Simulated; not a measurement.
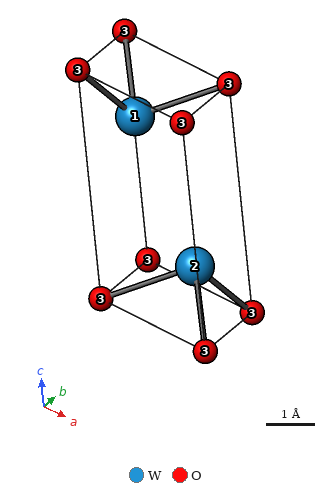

Fig. 1: The input geometry (ball-and-stick view of the reduced cell, seen slightly off an axis; atoms are numbered from 1 in the order of the input).

**Single-point calculation, with input and output: W$_{2}$O**

- system: W$_{2}$O (C2/m, 3 atoms in the cell)
- method: DFT PBE, scalar-relativistic, plane waves, PAW, spin-polarised

The structure was made by swapping elements on the sites of another compound; it need not be a known phase. It belongs to a series of runs on one base structure; here: anti-NiO2 type (C2/m, No. 12). Figures and captions count atoms from 1; the log counts them from 0 in places.

### Log
```
band count auto-derived: 25 (N_el = 34.0; filled up to band 17; 21 by the electrons, moments and atoms)
Engine: dft, x86_64-unknown-linux-gnu
Pseudopotentials: kind: paw
Pseudopotential: W, paw, valence charge 14, recommended cutoff 420 eV (normal), W.paw
Pseudopotential: O, paw, valence charge 6, recommended cutoff 420 eV (normal), O.paw
Functional definition: PBE
  parameter kappa = 0.804
  parameter beta = 0.06672455060314922
  exchange = pbe_x(kappa = kappa, mu = beta*pi^2/3)
  correlation = pbe_c(beta = beta)
Crystal: 3 atoms, lattice volume = 49.497 Å³
Basis set: ecut = 420 eV, 997 PW (Γ), exchange–correlation on 48×48×80 points (8 copies of the dense FFT grid, shifted against one another)
Bands: 25, of which v1, the nominal top of the filled ones, is band 17 counted from 1 (16 counted from 0)
Symmetry: 4 space group operations
Space group: C2/m (ITA 12), of the structure as read, at distance tolerance 3.7e-5 Å
k-points: 47 of 144
Non-local potential: W, projectors of the file, l = 0: 3, l = 1: 2, l = 2: 2, l = 3: 1
Non-local potential: O, projectors of the file, l = 0: 2, l = 1: 2, l = 2: 1
PAW form: soft (Blöchl's): semilocal exchange-correlation on the pseudo side does not see the compensation charge
PAW one-centre angular grid: W, 590 points (default); XC on 64 Gauss nodes
PAW one-centre angular grid: O, 110 points (default); XC on 64 Gauss nodes
Initial density: superposition of atomic densities (chi_scale 0.1, normalization cell, long waves kept (reshape's long-wave potential 0.11 eV rms))
Initial wavefunctions: pseudopotential atomic-orbital guess
Functional: x = pbe(κ = 0.804, μ = 0.2195149727645171), c = pbe(β = 0.06672455060314922)
SCF iter   1: F=—  HF=-21332.828923 eV  |F-HF|=—  |Δ(HF+E_count)|=         —  Δρ=3.34e-2 (↑3.34e-2 ↓3.34e-2)  dr2=4.68e0  dr2_m=0.00e0  M=0.000 μB ∫|m|=0.000 μB  β_m=0.30  ethr=3.10e-3  ⟨swp⟩=5.0  Hψ=4898  notcnv=0
preconditioner: auto → Kerker (q_TF=auto, 2.563 Å⁻¹)  [metal: Δε(μ)=0.017 eV  Ē_g=8.378 eV  σ=0.100 eV  W_gap=0.09  n_scr=16 (ndim 8)  ℏωp=22.4 eV  f_vac=0.000  D(μ)=3.95/eV (n_scr^D=36)]
spin=Collinear: Kerker preconditioning applied to the charge; magnetization (m = ρ↑ − ρ↓) channel mixes plain (no charge-response kernel on spin).
SCF iter   2: F=—  HF=-21332.363007 eV  |F-HF|=—  |Δ(HF+E_count)|=   4.66e-1  Δρ=1.83e-2 (↑1.83e-2 ↓1.83e-2)  dr2=2.03e0  dr2_m=0.00e0  M=0.000 μB ∫|m|=0.000 μB  β_m=0.47  ethr=3.10e-3  ⟨swp⟩=2.0  Hψ=1826  notcnv=0  defer=59
SCF iter   3: F=—  HF=-21328.440034 eV  |F-HF|=—  |Δ(HF+E_count)|=    3.92e0  Δρ=7.03e-2 (↑7.03e-2 ↓6.61e-2)  dr2=3.26e-1  dr2_m=2.09e0  M=4.750 μB ∫|m|=4.750 μB  ethr=3.10e-3  ⟨swp⟩=2.0  Hψ=1651  notcnv=0  defer=59
Mixer restart at iter 3: flushing history
SCF iter   4: F=—  HF=-21331.232046 eV  |F-HF|=—  |Δ(HF+E_count)|=         —  Δρ=4.14e-2 (↑4.14e-2 ↓3.89e-2)  dr2=5.56e-1  dr2_m=6.96e-1  M=1.927 μB ∫|m|=1.932 μB  β_m=0.47  ethr=9.59e-4  ⟨swp⟩=4.4  Hψ=6301  notcnv=0  defer=87
SCF iter   5: F=—  HF=-21331.591016 eV  |F-HF|=—  |Δ(HF+E_count)|=   3.59e-1  Δρ=2.87e-2 (↑2.87e-2 ↓2.74e-2)  dr2=2.44e-1  dr2_m=3.38e-1  M=1.475 μB ∫|m|=1.481 μB  β_m=0.73  ethr=9.59e-4  ⟨swp⟩=2.0  Hψ=3267  notcnv=0  defer=90
SCF iter   6: F=—  HF=-21331.955723 eV  |F-HF|=—  |Δ(HF+E_count)|=   3.65e-1  Δρ=1.18e-2 (↑1.17e-2 ↓1.18e-2)  dr2=2.09e-1  dr2_m=1.37e-2  M=0.480 μB ∫|m|=0.487 μB  β_m=0.60  ethr=7.16e-4  ⟨swp⟩=2.0  Hψ=4122  notcnv=0  defer=113
SCF iter   7: F=—  HF=-21331.937764 eV  |F-HF|=—  |Δ(HF+E_count)|=   1.80e-2  Δρ=3.36e-3 (↑3.36e-3 ↓3.34e-3)  dr2=2.03e-3  dr2_m=4.48e-3  M=0.222 μB ∫|m|=0.235 μB  β_m=0.80  ethr=6.16e-4  ⟨swp⟩=2.0  Hψ=3749  notcnv=0  defer=113
SCF iter   8: F=—  HF=-21331.946736 eV  |F-HF|=—  |Δ(HF+E_count)|=   8.97e-3  Δρ=1.38e-3 (↑1.38e-3 ↓1.27e-3)  dr2=4.63e-4  dr2_m=7.07e-4  M=0.083 μB ∫|m|=0.089 μB  β_m=0.90  ethr=5.97e-6  ⟨swp⟩=2.0  Hψ=4188  notcnv=0  defer=113
SCF iter   9: F=—  HF=-21331.948330 eV  |F-HF|=—  |Δ(HF+E_count)|=   1.59e-3  Δρ=2.97e-4 (↑2.55e-4 ↓2.97e-4)  dr2=5.47e-5  dr2_m=3.04e-5  M=0.017 μB ∫|m|=0.019 μB  β_m=0.95  ethr=1.36e-6  ⟨swp⟩=2.0  Hψ=3769  notcnv=0  defer=113
Mixer restart at iter 9: flushing history
SCF iter  10: F=—  HF=-21331.948393 eV  |F-HF|=—  |Δ(HF+E_count)|=         —  Δρ=3.17e-5 (↑3.17e-5 ↓3.17e-5)  dr2=2.81e-6  dr2_m=0.00e0  M=0.000 μB ∫|m|=0.000 μB  β_m=0.95  ethr=1.61e-7  ⟨swp⟩=5.1  Hψ=3498  notcnv=0  defer=51
SCF iter  11: F=—  HF=-21331.948393 eV  |F-HF|=—  |Δ(HF+E_count)|=   4.12e-7  Δρ=1.27e-5 (↑1.27e-5 ↓1.27e-5)  dr2=6.96e-7  dr2_m=0.00e0  M=0.000 μB ∫|m|=0.000 μB  β_m=0.98  ethr=8.25e-9  ⟨swp⟩=1.1  Hψ=1582  notcnv=0  defer=51
SCF iter  12: F=—  HF=-21331.948393 eV  |F-HF|=—  |Δ(HF+E_count)|=   1.71e-8  Δρ=2.08e-5 (↑2.08e-5 ↓2.08e-5)  dr2=6.28e-7  dr2_m=0.00e0  M=0.000 μB ∫|m|=0.000 μB  β_m=0.73  ethr=2.05e-9  ⟨swp⟩=2.0  Hψ=1538  notcnv=0  defer=51
SCF iter  13: F=-21331.948392 eV  HF=-21331.948392 eV  |F-HF|=1.14e-8  |Δ(HF+E_count)|=   1.31e-7  Δρ=2.04e-6 (↑2.04e-6 ↓2.04e-6)  dr2=1.56e-8  dr2_m=0.00e0  M=0.000 μB ∫|m|=0.000 μB  ethr=2.94e-10  ⟨swp⟩=7.5  Hψ=4490  notcnv=0
SCF 1 converged in 13 iterations: F = -21331.948392 eV  dr2 = 1.56e-8
  greatest PAW one-centre occupation: 1.000 electrons in one spin orbital (limit 2), on the W atom at site 1 (counted from 0), in its partial waves of l = 0
```

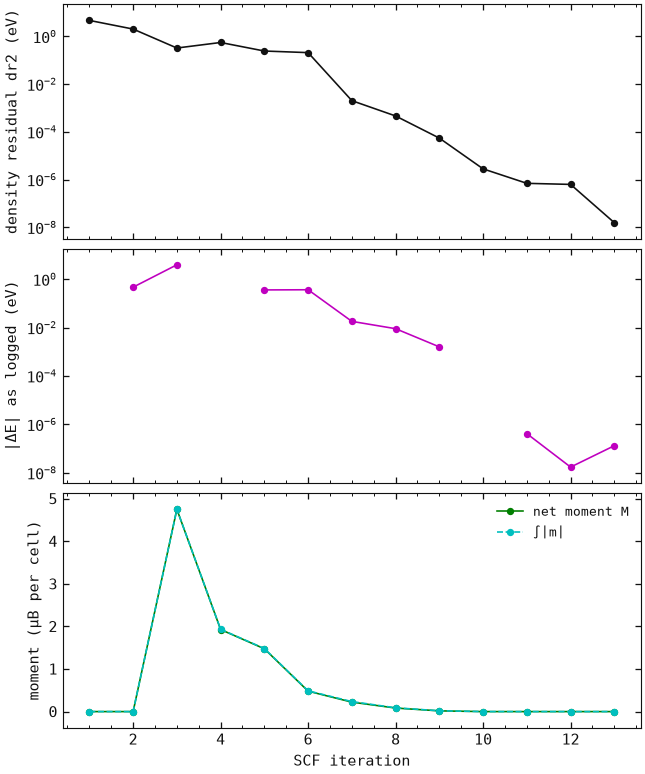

Fig. 2: Convergence of the self-consistent field: density residual dr2, size of the energy change and magnetic moment against the SCF iteration. The residual falls almost steadily, with no more than small rises. The net moment starts and ends at 0.0 μB per cell, with excursions between 0.0 and 4.8 on the way, and ∫|m| falls to zero.

```
SCF converged after 13 iterations
Magnetization: 0.0000 μB (17.0000 up, 17.0000 down)
Absolute magnetization: 0.0000 μB (∫|ρ↑−ρ↓|)
Spin contamination: 0.0000 ħ² per cell (⟨S²⟩ above its minimum at these occupations)
Per-site moments (μB) at R_I (Å): [(0.0, 0.9263551557554128), (0.0, 0.9263551557554128), (0.0, 0.9263551557554128)]
Free energy (F): -21331.948392 eV
Harris-Foulkes:  -21331.948392 eV  (|F-HF|=1.14e-8)
Internal energy: -21331.932122 eV  (E = F + TS)
E sigma→0 (E₀):  -21331.940257 eV
Entropy (-TS):   -0.016271 eV (-5.424 meV/atom)
Fermi energy:    15.659448 eV
--- Per-component energies (eV) ---
  E_band       = -346.466734
  E_kinetic    = 1057.873745
  E_local      = -2134.309192  (includes V_loc(G=0)·N_el)
  E_nonlocal   = 50.836111
  E_hartree    = 761.990955
  E_xc         = -598.525125
  E_vxc        = -559.785390  (∫ρ·V_xc dr)
  E_paw        = -17282.268387  (= ΣΔE_a)
  E_vpaw       = -285.064264  (= ΣTr[D̂ρ^β])
  E_aug_tail   = 0.002231  (compensation charges beyond the density's cutoff)
  E_ewald      = -3187.532459
  E_smearing   = -0.016271  (= −TS)
  E_closure    = 0.000000  (closes the sum)
  Σ components = -21331.948392   (vs F -21331.948392, Δ=0.00e0)
--- Forces (eV/Å), atoms counted from 1 ---
  atom   1  W     -0.11164837     0.00000000     1.40089149
  atom   2  W      0.11164837     0.00000000    -1.40089149
  atom   3  O      0.00000000     0.00000000     0.00000000
  max |Σ_I F_I| component: 2.22e-16 eV/Å
--- Stress (GPa, compression-positive) ---
      -32.991451       0.000000      -0.681492
        0.000000     -33.089931       0.000000
       -0.681491       0.000000     -35.475938
  P = ⅓ Tr σ = -33.8524 GPa (-338.524 kbar)
--- Band table (eV; the first three rows and the last of 94) ---
  k-point 0 ↑: bands = ["-59.3987", "-59.3765", "-23.7071", "-23.4937", "-23.4797", "-23.4476", "-23.4244", "-23.3499", "-5.8018", "7.0654", "8.1563", "8.2525", "10.2706", "14.0071", "14.0127", "14.4746", "14.7815", "15.7891", "15.8335", "16.3133", "16.4514", "17.7884", "18.2824", "18.5193", "20.7682"]
  k-point 1 ↑: bands = ["-59.3970", "-59.3781", "-23.6743", "-23.4889", "-23.4759", "-23.4524", "-23.4281", "-23.3846", "-5.7914", "6.9331", "8.1705", "8.2685", "10.9512", "13.9508", "14.1664", "14.1974", "14.9776", "15.5374", "15.6004", "15.9011", "16.3166", "16.3714", "18.2721", "18.3956", "23.3218"]
  k-point 2 ↑: bands = ["-59.3951", "-59.3801", "-23.6309", "-23.4823", "-23.4710", "-23.4590", "-23.4326", "-23.4303", "-5.7811", "6.8216", "8.1851", "8.2851", "12.4502", "12.7142", "14.3153", "14.3171", "14.7257", "15.0939", "15.5511", "15.7506", "15.8576", "15.9735", "18.3477", "18.3768", "25.9206"]
  k-point 46 ↓: bands = ["-59.3792", "-59.3766", "-23.7213", "-23.6605", "-23.5526", "-23.4908", "-23.4861", "-23.4554", "-5.5247", "6.8762", "8.1267", "8.2056", "12.1423", "13.4120", "14.0525", "15.0596", "15.9396", "15.9971", "16.3720", "16.6117", "17.4715", "18.8062", "18.9745", "21.1520", "21.3275"]
--- Löwdin populations: 3 sites ---
  site symbol       q [e]    m [muB]
     0      W     13.5490     0.0000
     1      W     13.5490     0.0000
     2      O      6.6250     0.0000
  spilling = 0.008145 (of n_electrons = 34.000000)
```

### File populations.tsv
```
# site	symbol	l	j	q_up	q_dn
# orbitals = lowdin
# n_electrons = 34.000000
# spilling = 0.008145
0	W	0_5S	-	0.993425	0.993425
0	W	0_6S	-	0.398103	0.398103
0	W	1_5P	-	2.997194	2.997194
0	W	2_5D	-	2.385785	2.385785
1	W	0_5S	-	0.993425	0.993425
1	W	0_6S	-	0.398103	0.398103
1	W	1_5P	-	2.997194	2.997194
1	W	2_5D	-	2.385785	2.385785
2	O	0_2S	-	0.893669	0.893669
2	O	1_2P	-	2.418852	2.418852
```

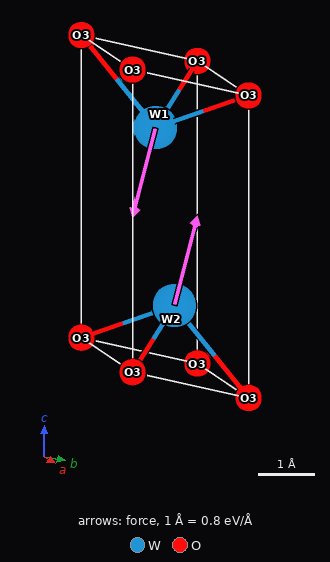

Fig. 3: Forces on the atoms as pink arrows (ball-and-stick view of the reduced cell, seen slightly off an axis; atoms are numbered from 1 in the order of the input). The largest act on W1, W2 (1.41 eV/Å). The geometry is not a stationary point of this energy.

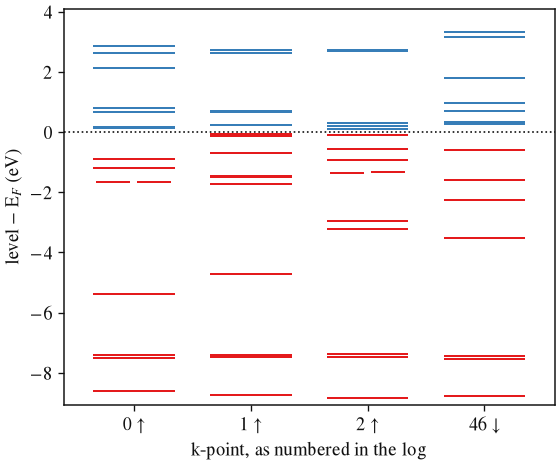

Fig. 4: Kohn–Sham levels near the Fermi level (dotted) at the few k-points that the log prints; levels within 0.02 eV of each other stand side by side. The system is metallic on the full mesh.

This output came from the following input.

### Input
```yaml
crystal:
  lattice:
    - [2.8478560435, -1.6437936768, 0.0]
    - [2.8478560435, 1.6437936768, 0.0]
    - [-1.8777601739, 0.0, 5.2867175749]
  atoms:
    - { symbol: W, position: [0.738, 0.738, 0.231] }
    - { symbol: W, position: [0.262, 0.262, 0.769] }
    - { symbol: O, position: [0.0, 0.0, 0.0] }
basis:
  ecutwfc: 420
kpoints:
  mp_grid: { grid: [6, 6, 4] }
hamiltonian:
  xc: pbe
scf:
  occupations: { method: gaussian, width: 0.1 }
  lower_state_search: "off"
output:
  forces: true
  stress: true
  eigenvalues: true
  populations: true
magnetization:
  spin_polarized: true
```

Launch command:
```bash
dft run input.yaml --threads 1 --pin off --max-ram 2560MiB --backend cpu --events-out ev --progress --plain --runs-dir out
```

### Results in brief

- outcome: converged
- space group (tolerance 0.01 Å): C2/m (12)
- electrons treated: 34
- free energy: −21331.9484 eV
- Fermi energy: 15.659 eV
- gap on the k-point mesh: none (metallic)
- net moment of the cell: 0.00 μB
- integrated absolute moment: 0.00 μB
- pressure: −33.85 GPa
- largest force (length of the vector): 1.405 eV/Å
- hardware: 1 thread of Intel Xeon @ 2.50GHz (Skylake/Cascade Lake), 192 GiB of memory available, shared host
- wall time: 7.1 s
- peak memory: 0.44 GiB

### Notes

The program warns: spin is on but no starting moments are given; the state was not tested for a lower one. Spin–orbit coupling is left out, which matters for W. The cell is under a tension of 34 GPa at this level, so it is not at its equilibrium volume.
